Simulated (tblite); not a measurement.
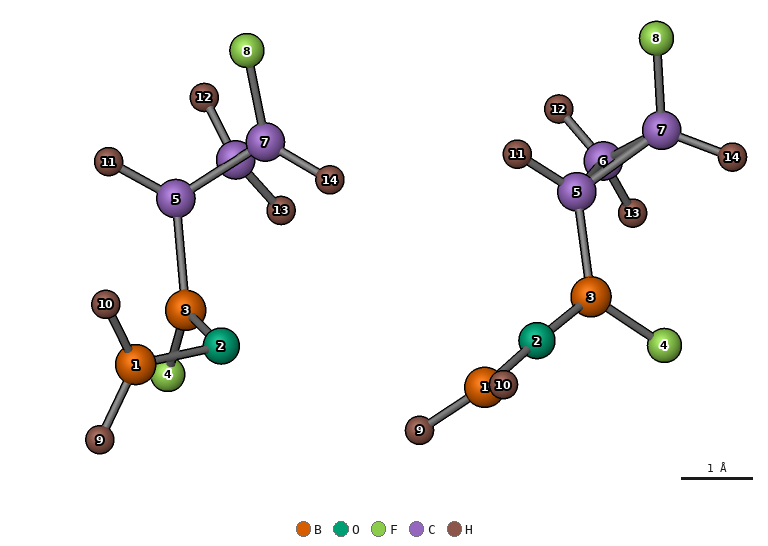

Two geometries of C₃H₆B₂F₂O, drawn at one scale. One is the start of a relaxation, the other its converged end. A ball-and-stick model, seen from a free direction.

Theory: GFN2-xTB geometry optimisation, gas phase (tblite 0.8.0). 

Which geometry has the lower energy?

The right one is the relaxed one. The atom that moves furthest after the best rigid fit is F4 (1.90 Å). By element the largest moves are F 1.90 Å, H 1.23 Å, O 0.97 Å, B 0.59 Å, C 0.47 Å. Among the contacts that change: B1–O2 1.479 → 1.305 Å, O2–B3 1.467 → 1.303 Å, B3–F4 1.435 → 1.349 Å, C6–C7 1.524 → 1.481 Å. Among the angles between lasting bonds that change: B1–O2–B3 104.7° → 177.8°, F8–C7–H14 120.9° → 110.2°, H12–C6–H13 121.8° → 114.9°. Groups turn about B3–C5 by about 90°. After 136 geometry steps the energy has fallen by 207.2 kJ/mol. The run took 0.73 s on 1 thread of Arm Neoverse V1, with other jobs on the host.
